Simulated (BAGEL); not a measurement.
# HF/3-21G (density fitting with qzvpp-jkfit) run of C3H4FSi− (SMILES CC#C[SiH-]F)

Aim: the vertical ionisation energy of C3H4FSi− at HF/3-21G (density fitting with qzvpp-jkfit), from 2 runs. 

The calculation is run with BAGEL 1.2.2.

## 1. The structure to begin with

C3H4FSi−: 9 atoms, total charge -1, spin state singlet. SMILES: `CC#C[SiH-]F`. The shape is that of a GFN2-xTB optimisation.

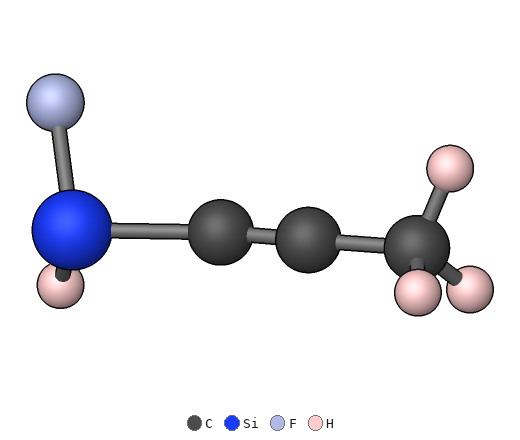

The structure, seen from a chosen angle (carbon dark grey, silicon blue, fluorine light blue, hydrogen pink).

## 2. A single-point energy at HF/3-21G (density fitting with qzvpp-jkfit)

job.json reads:

```json
{ "bagel": [

{
  "title": "molecule",
  "basis": "3-21g",
  "df_basis": "qzvpp-jkfit",
  "angstrom": true,
  "geometry": [
    { "atom": "C", "xyz": [   -0.118790,   -1.793070,   -0.737020 ] },
    { "atom": "C", "xyz": [    0.018340,   -0.462950,   -0.145980 ] },
    { "atom": "C", "xyz": [    0.057100,    0.642300,    0.348370 ] },
    { "atom": "Si", "xyz": [    0.743420,    2.230780,    1.055980 ] },
    { "atom": "F", "xyz": [    0.010500,    3.369850,   -0.014390 ] },
    { "atom": "H", "xyz": [    0.799310,   -2.380140,   -0.602420 ] },
    { "atom": "H", "xyz": [   -0.945820,   -2.350240,   -0.277860 ] },
    { "atom": "H", "xyz": [   -0.317430,   -1.718180,   -1.812260 ] },
    { "atom": "H", "xyz": [   -0.246640,    2.461640,    2.185590 ] }
  ]
},
{ "title": "hf", "charge": -1 },
{ "title": "print", "file": "orbitals.molden", "orbitals": true }

]}
```

The run is started by

```bash
$ BAGEL_NUM_THREADS=1 BAGEL job.json > job.out
```

Log:

```text
* using 1 threads per process

  ===============================================================
  ===============================================================

  *** Geometry ***

  { "atom" : "C", "xyz" : [     -0.224481,     -3.388411,     -1.392766 ] },
  { "atom" : "C", "xyz" : [      0.034658,     -0.874849,     -0.275862 ] },
  { "atom" : "C", "xyz" : [      0.107903,      1.213771,      0.658324 ] },
  { "atom" : "Si", "xyz" : [      1.404860,      4.215563,      1.995513 ] },
  { "atom" : "F", "xyz" : [      0.019842,      6.368094,     -0.027193 ] },
  { "atom" : "H", "xyz" : [      1.510477,     -4.497813,     -1.138409 ] },
  { "atom" : "H", "xyz" : [     -1.787341,     -4.441310,     -0.525079 ] },
  { "atom" : "H", "xyz" : [     -0.599856,     -3.246890,     -3.424675 ] },
  { "atom" : "H", "xyz" : [     -0.466082,      4.651825,      4.130167 ] },

  Number of auxiliary basis functions:      502

  Since a DF basis is specified, we compute 2- and 3-index integrals:
    o Being stored without compression. Storage requirement is 0.013 GB

  Number of basis functions:       57
  Number of electrons      :       45

    * METHOD: MOLECULE                             0.14

  *** RHF ***

  === Nuclear Repulsion ===
   179.9588107164

      * DIIS with orbital gradients will be used.

  === RHF iteration (3-21g) ===
      0       -501.41246991          0.02264140           0.03
      1       -501.54796363          0.01135693           0.03
      2       -501.58035124          0.00187429           0.03
      3       -501.58218848          0.00082622           0.03
      4       -501.58243057          0.00022715           0.03
      5       -501.58245982          0.00008756           0.03
      6       -501.58246498          0.00003461           0.03
      7       -501.58246653          0.00001442           0.03
      8       -501.58246679          0.00000741           0.03
      9       -501.58246685          0.00000390           0.03
     10       -501.58246686          0.00000140           0.03
     11       -501.58246686          0.00000068           0.03
     12       -501.58246687          0.00000022           0.03
     13       -501.58246687          0.00000008           0.03
     14       -501.58246687          0.00000002           0.03
     15       -501.58246687          0.00000001           0.03
     16       -501.58246687          0.00000001           0.03
    * SCF iteration converged.

    * Permanent dipole moment:
           (    0.451245,     2.319794,     0.934656) a.u.

    * METHOD: HF                                   0.58

    * METHOD: PRINT                                0.00

  ===============================================================
```

Wall time 1 s (1 thread of Intel Xeon 6975P-C (Granite Rapids), shared host); peak memory 0.091 GiB.

## 3. Doublet neutral C3H4FSi at the same level

calc.json reads:

```json
{ "bagel": [

{
  "title": "molecule",
  "basis": "3-21g",
  "df_basis": "qzvpp-jkfit",
  "angstrom": true,
  "geometry": [
    { "atom": "C", "xyz": [      -0.118790,      -1.793070,      -0.737020 ] },
    { "atom": "C", "xyz": [       0.018340,      -0.462950,      -0.145980 ] },
    { "atom": "C", "xyz": [       0.057100,       0.642300,       0.348370 ] },
    { "atom": "Si", "xyz": [       0.743420,       2.230780,       1.055980 ] },
    { "atom": "F", "xyz": [       0.010500,       3.369850,      -0.014390 ] },
    { "atom": "H", "xyz": [       0.799310,      -2.380140,      -0.602420 ] },
    { "atom": "H", "xyz": [      -0.945820,      -2.350240,      -0.277860 ] },
    { "atom": "H", "xyz": [      -0.317430,      -1.718180,      -1.812260 ] },
    { "atom": "H", "xyz": [      -0.246640,       2.461640,       2.185590 ] }
  ]
},

{
  "title": "uhf",
  "nopen": 1
},

{
  "title": "print",
  "file": "orbitals.molden",
  "orbitals": true
}

]}
```

The run is started by

```bash
$ BAGEL_NUM_THREADS=1 BAGEL calc.json > calc.out
```

Log:

```text
* using 1 threads per process

  ===============================================================
  ===============================================================

  *** Geometry ***

  { "atom" : "C", "xyz" : [     -0.224481,     -3.388411,     -1.392766 ] },
  { "atom" : "C", "xyz" : [      0.034658,     -0.874849,     -0.275862 ] },
  { "atom" : "C", "xyz" : [      0.107903,      1.213771,      0.658324 ] },
  { "atom" : "Si", "xyz" : [      1.404860,      4.215563,      1.995513 ] },
  { "atom" : "F", "xyz" : [      0.019842,      6.368094,     -0.027193 ] },
  { "atom" : "H", "xyz" : [      1.510477,     -4.497813,     -1.138409 ] },
  { "atom" : "H", "xyz" : [     -1.787341,     -4.441310,     -0.525079 ] },
  { "atom" : "H", "xyz" : [     -0.599856,     -3.246890,     -3.424675 ] },
  { "atom" : "H", "xyz" : [     -0.466082,      4.651825,      4.130167 ] },

  Number of auxiliary basis functions:      502

  Since a DF basis is specified, we compute 2- and 3-index integrals:
    o Being stored without compression. Storage requirement is 0.013 GB

  Number of basis functions:       57
  Number of electrons      :       45

    * METHOD: MOLECULE                             0.13

  *** Open-shell HF ***

  === Nuclear Repulsion ===
   179.9588107164

      * DIIS with orbital gradients will be used.

  === UHF iteration (3-21g) ===
      0       -501.37298239          0.04401768           0.06
      1       -501.50403524          0.02434909           0.06
      2       -501.53302884          0.01415043           0.07
      3       -501.54523548          0.00127879           0.06
      4       -501.54586558          0.00049136           0.07
      5       -501.54601994          0.00023210           0.06
      6       -501.54611005          0.00012472           0.06
      7       -501.54616401          0.00007629           0.06
      8       -501.54623249          0.00005426           0.06
      9       -501.54630439          0.00004654           0.06
     10       -501.54645144          0.00003445           0.06
     11       -501.54653641          0.00002787           0.06
     12       -501.54662260          0.00002159           0.06
     13       -501.54671067          0.00001489           0.06
     14       -501.54673680          0.00000876           0.06
     15       -501.54674656          0.00000487           0.06
     16       -501.54675200          0.00000338           0.06
     17       -501.54675350          0.00000225           0.06
     18       -501.54675463          0.00000169           0.06
     19       -501.54675517          0.00000133           0.06
     20       -501.54675556          0.00000103           0.06
     21       -501.54675582          0.00000067           0.06
     22       -501.54675587          0.00000047           0.06
     23       -501.54675588          0.00000036           0.06
     24       -501.54675588          0.00000023           0.06
     25       -501.54675589          0.00000016           0.06
     26       -501.54675589          0.00000009           0.06
     27       -501.54675589          0.00000006           0.06
     28       -501.54675589          0.00000005           0.06
     29       -501.54675589          0.00000004           0.06
     30       -501.54675589          0.00000003           0.06
     31       -501.54675589          0.00000003           0.06
     32       -501.54675589          0.00000002           0.06
     33       -501.54675589          0.00000002           0.06
     34       -501.54675589          0.00000001           0.06
     35       -501.54675589          0.00000001           0.06
     36       -501.54675589          0.00000001           0.06
     37       -501.54675589          0.00000001           0.06
    * SCF iteration converged.

    * S^2 (UHF) is 0.8416

    * Permanent dipole moment:
           (   -0.943209,     1.177991,    -0.324244) a.u.

    * METHOD: UHF                                  2.33

    * METHOD: PRINT                                0.00

  ===============================================================
```

Wall time 2.8 s (1 thread of Intel Xeon 6975P-C (Granite Rapids), shared host); peak memory 0.089 GiB.

## 4. What came out

At HF/3-21G (density fitting with qzvpp-jkfit):

| quantity | value |
| --- | --- |
| singlet C3H4FSi−: total energy | -501.58247 Eh |
| singlet C3H4FSi−: HOMO energy | -1.81 eV |
| singlet C3H4FSi−: LUMO energy | 9.11 eV |
| singlet C3H4FSi−: HOMO–LUMO gap (to an unbound level, set by the basis) | 10.92 eV |
| doublet neutral C3H4FSi: total energy | -501.54676 Eh |
| doublet neutral C3H4FSi: dipole moment | 3.92 D |
| doublet neutral C3H4FSi: ⟨S²⟩ | 0.842 |
| vertical detachment energy (to the doublet neutral) | 0.972 eV |

Removing an electron at fixed nuclei costs 0.97 eV (93.8 kJ/mol). The negative HOMO energy of the first species, 1.81 eV, lies 0.84 eV above that difference.
